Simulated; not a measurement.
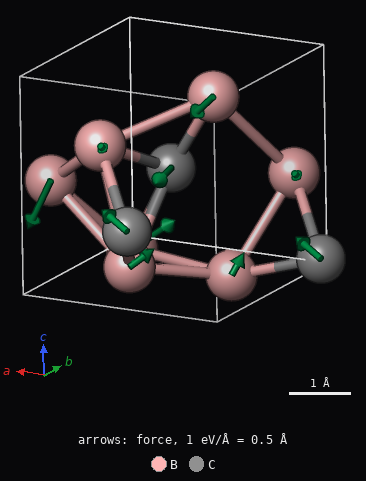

Starting geometry of a crystal of B₃C (a generated structure, set up in P1) (coarse preliminary run) with the computed forces as green arrows. Style: ball-and-stick. Shown: the cell of the calculation, from a free direction.

Computed with DFT PBE, scalar-relativistic, plane waves, PAW.

The input:
```yaml
crystal:
  lattice:
    - [3.691329572, 0.0003559289, 0.0322896129]
    - [0.0003559289, 3.7355329556, 0.0853344749]
    - [0.0322896129, 0.0853344749, 3.7335618457]
  atoms:
    - { symbol: B, position: [0.2426692847, 0.5609941498, 0.0312038769] }
    - { symbol: B, position: [0.7455370285, 0.5185795797, 1.0176886606] }
    - { symbol: B, position: [0.9885732928, 0.2463099223, 0.4581016322] }
    - { symbol: B, position: [0.9947927259, 0.7069448421, 0.4919931718] }
    - { symbol: B, position: [0.4790982902, 1.0806710963, 0.2524797492] }
    - { symbol: B, position: [0.5139793638, 0.8964628725, 0.7253725764] }
    - { symbol: C, position: [1.0092945498, -0.0363803676, 0.025908063] }
    - { symbol: C, position: [0.5260554643, 0.5264179048, 0.4972522699] }
basis:
  ecutwfc: 420
kpoints:
  mp_grid: { grid: [6, 6, 6] }
hamiltonian:
  xc: pbe
scf:
  occupations: { method: gaussian, width: 0.2 }
  lower_state_search: "off"
output:
  forces: true
  stress: true
  eigenvalues: true
relax:
  adjacent_minimum: "off"
  f_tol: 0.025
  max_steps: 60
  cell: { stress_tol: 0.25 }
```

Launched with:
```bash
dft run input.yaml --threads 1 --pin off --max-ram 2560MiB --backend cpu --events-out ev --progress --plain --runs-dir out
```

Question: Is this structure relaxed? If not, where do the atoms go?

Answer: It isn't relaxed: the largest force vector, on B5, is 2.61 eV/Å. The final displacements follow the starting forces only in part (cosine between the two patterns 0.65). The energy falls by 13.938 eV per cell of the calculation in 26 accepted moves (30 points after the start). The largest force component goes from 2.6 to 0.0089 eV/Å. Pressure: 3.03 GPa at the start and 0.01 GPa at the end. The line search rejected the trial steps at points 15, 26 of the run, counted from 0. At 2 points the geometry stayed and the basis and grid were re-selected for the new cell (energy shift of 0.216 eV per cell of the calculation at most each time). The atom that moves furthest relative to the cell is B3 (1.92 Å roughly along −c). By element the largest moves are B 1.92 Å, C 0.76 Å. The drawn cell changes as follows: a 3.691 → 3.951 Å (+7.0 %), b 3.737 → 4.158 Å (+11.3 %), c 3.735 → 3.883 Å (+4.0 %), α 87.4° → 62.3°, β 89.0° → 89.3°, γ 90.0° → 89.4°; the volume changes by +9.8 %. Near-neighbour distances that change, for instance: B3–C8 4.093 → 1.736 Å, B5–B6 2.117 → 4.294 Å, B3–B4 3.926 → 1.772 Å, B1–B5 2.321 → 4.108 Å. Among the angles between lasting bonds that change: B5–C8–B6 172.8° → 109.0°, B3–C7–B4 61.9° → 125.3°, B2–B3–C7 68.2° → 130.1°. The space group stays P1 (No. 1). The run took 6.9 min on 1 thread of Arm Neoverse V2 (shared host), peak memory 0.44 GiB.
